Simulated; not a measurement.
The input:

```
crystal:
  lattice:
    - [2.9815252878, 0.0, 0.0]
    - [-2.9815252878, 5.1641532826, 0.0]
    - [0.0, 0.0, 5.2109509009]
  atoms:
    - { symbol: Co, position: [0.0, 0.0, 0.0], spin: 3.0 }
    - { symbol: Co, position: [0.0, 0.0, 0.5], spin: 3.0 }
    - { symbol: O, position: [0.3333333333, 0.3333333333, 0.2500001587] }
    - { symbol: O, position: [0.6666666667, 0.1666666667, 0.7499998413] }
    - { symbol: Co, position: [0.0, 0.5, 0.0], spin: -3.0 }
    - { symbol: Co, position: [0.0, 0.5, 0.5], spin: -3.0 }
    - { symbol: O, position: [0.3333333333, 0.8333333333, 0.2500001587] }
    - { symbol: O, position: [0.6666666667, 0.6666666667, 0.7499998413] }
basis:
  ecutwfc: 420
  ecutrho_ratio: 4
kpoints:
  mp_grid: { grid: [12, 6, 6] }
hamiltonian:
  xc: pbe
  hubbard: { sites: [{ species: Co, l: d, u_eff: 3.3 }] }
scf:
  occupations: { method: gaussian, width: 0.05 }
  lower_state_search: "off"
output:
  forces: true
  stress: true
  eigenvalues: true
  populations: true
  hubbard: { sites: [{ species: Co, l: d }] }
magnetization:
  spin_polarized: true
checkpoint:
  read: start.run
  write: ck
  compress: false
  write_wavefunctions: false
  write_every: 100000
```

Command:
```bash
dft run input.yaml --threads 2 --pin off --max-ram 2662MiB --backend cpu --events-out ev --progress --plain --runs-dir out
```

How will the Co d shell be filled?

Counting eigenvalues over 0.6 as filled, Co (atom A) has 7 filled d states (d⁷), 5 up and 2 down, high spin; the eigenvalues sum to 7.3; Co (atom B) has 7 filled d states (d⁷), 2 up and 5 down, high spin; the eigenvalues sum to 7.3. The small eigenvalues come from mixing with neighbours' orbitals.

The structure was built from a prototype or by substitution, so it need not be a known phase. A lower state was found for this cell. Open shells can settle in several states, and this one need not be the lowest.

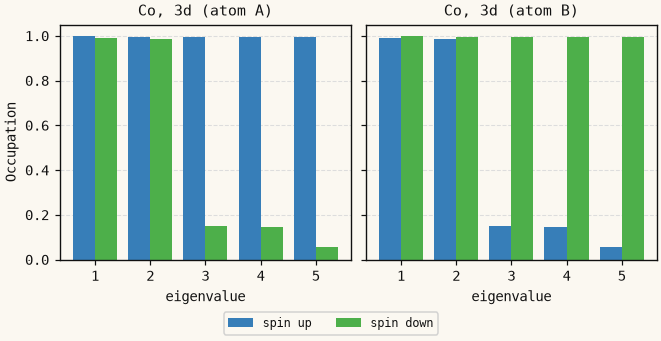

Eigenvalues of the local occupation matrix of the d shell, one panel for each unlike atom (Löwdin-orthogonalised atomic projectors).

Time and hardware: the run behind this (8 atoms in its input, 3 SCF iterations) needed 48 s of wall time on 2 threads of Arm Neoverse V1, with a peak memory of 1.5 GiB. The host was shared with other jobs. The program was a development build.
